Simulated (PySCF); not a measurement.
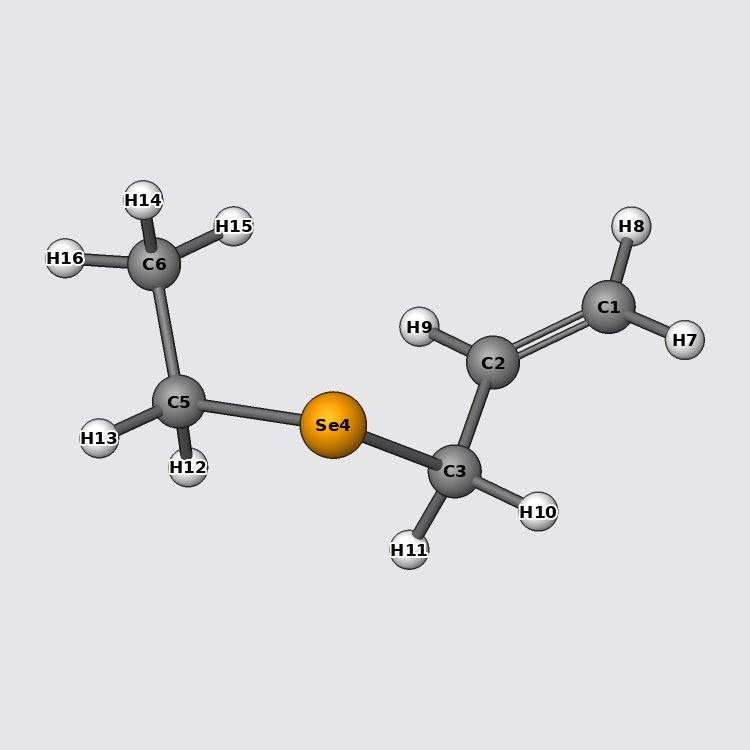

The questions are on isotropic NMR shieldings of the H atoms. The computed structure is the end point of a PBE0-D3(BJ)/def2-SVP optimisation. No frequency run is at hand to confirm it as a minimum. Properties computed with GIAO mPW1PW91/pcSseg-1 NMR shielding, non-relativistic, gas phase (PySCF 2.14.0).

Question: Which H atom is the most shielded (lowest chemical shift)?

Answer: H15 (29.95 ppm).

Question: Which H atom is the least shielded (highest chemical shift)?

Answer: H9 (25.11 ppm).

Question: How wide is the range of H shifts?

Answer: 4.84 ppm.

Give the isotropic NMR shieldings of the H atoms atom by atom.

```
atom  σ (ppm)
  H7    25.97
  H8    26.04
  H9    25.11
 H10    28.58
 H11    28.22
 H12    29.22
 H13    28.71
 H14    29.94
 H15    29.95
 H16    29.85
```

Cost: the mPW1PW91/pcSseg-1 NMR shielding run behind this (16 atoms in its input) took 21 s (wall time) on one thread (processor not recorded).
